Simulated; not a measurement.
# AlN (slab): what the fields show

```cif
data_structure
_symmetry_space_group_name_H-M 'P 1'
_symmetry_Int_Tables_number 1
_cell_length_a 3.2330
_cell_length_b 3.2330
_cell_length_c 28.0000
_cell_angle_alpha 90.000
_cell_angle_beta 90.000
_cell_angle_gamma 120.000
_cell_volume 253.45
loop_
_atom_site_label
_atom_site_type_symbol
_atom_site_fract_x
_atom_site_fract_y
_atom_site_fract_z
_atom_site_occupancy
Al1 Al 0.33333 0.66667 0.50255 1
N1 N 0.66667 0.33333 0.49745 1
```

A point of a scan over the structure, not its minimum; not relaxed (largest force 0.9 eV/Å); PAW files of the earlier set (soft_1).

Method: DFT PBE, scalar-relativistic, plane waves, PAW.

Core electrons are frozen (PAW), and the valence fields are smoothed inside the atomic spheres.

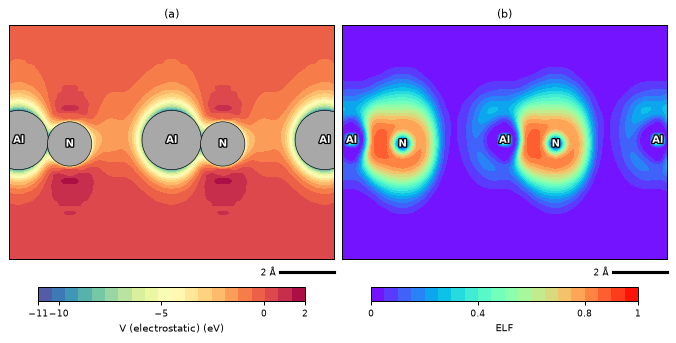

Figure 1. (a) electrostatic potential energy of an electron; (b) electron localisation function on the (110) plane of the calculation cell, a cut from vacuum to vacuum. Grey discs cover the atomic cores in the potential map.

Read the bonding off the picture.

- The section cuts through Al and N sites.
- Al–N (1.87 Å): the ELF peaks at about 0.90 in the valence shell of N, 0.8 Å from its nucleus, and is about 0.85 at the midpoint.
- The ELF also peaks beside N, away from the bonds: lone-pair regions.

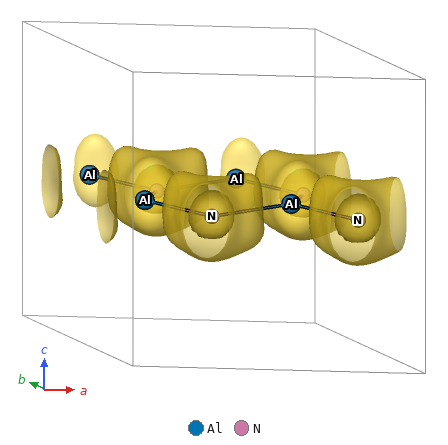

Figure 2. Isosurface of the ELF at 0.75 (yellow), seen slightly off an axis. Core shells and regions of very low density are left out. Sticks mark near contacts.

What do the ELF domains correspond to?

The ELF exceeds this value in one region on N in which the atom's valence shell and bonds are merged, counted in one cell of 2 atoms. Counts are for one cell; the picture repeats the cell along the surface.

Does the calculation make it a metal, or give it a gap?

It is gapped, with a Kohn–Sham gap of 2.4 eV on the k-point mesh, an upper bound to the gap of this method.

The PBE single point behind this (2 atoms in its input) needed 5.1 s of wall time on one thread of Arm Neoverse V2, with a peak memory of 0.39 GiB. Launch command: `dft run input.yaml --threads 1 --pin off --max-ram 3072MiB --backend cpu --events-out ev --progress --plain --runs-dir out`. The host was shared with other jobs. The program was a development build.
